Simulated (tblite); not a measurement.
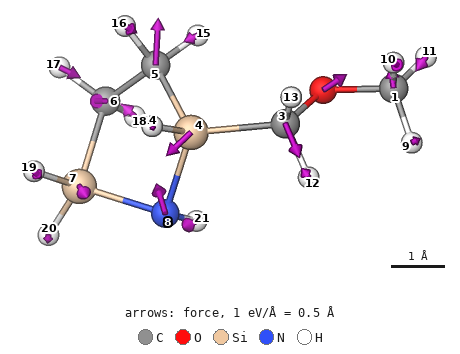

Starting geometry of C$_{4}$H$_{13}$NOSi$_{2}$ with the computed forces as purple arrows. Style: ball-and-stick. Shown at a tilt.

Computed with GFN2-xTB geometry optimisation, gas phase (tblite). 

### What follows when this structure is relaxed?

It isn't relaxed: the largest force vector, on a C atom, is 1.84 eV/Å. The final displacements have little in common with the starting forces (cosine between the two patterns 0.18). The largest move after the best rigid fit is that of an H atom, 2.19 Å. By element the largest moves are H 2.19 Å, Si 0.86 Å, C 0.52 Å, O 0.45 Å, N 0.40 Å. Near-neighbour distances that change, for instance: N–Si 1.814 → 1.735 Å, C–Si 1.838 → 1.904 Å, N–Si 1.776 → 1.731 Å, H–N 1.045 → 1.005 Å. Bond angles that change, for instance: Si–N–Si 97.8° → 117.2°, Si–N–H 107.1° → 121.7°, Si–N–H 106.8° → 120.7°. Among other motions, torsion angles change about C–Si by about 80°, C–C by about 70°, C–Si by about 30°. Over 242 geometry steps the energy falls by 21.8 kcal/mol. Cost: 2.3 s on 1 thread of Intel(R) Xeon(R) Platinum 8488C, with other jobs on the host.
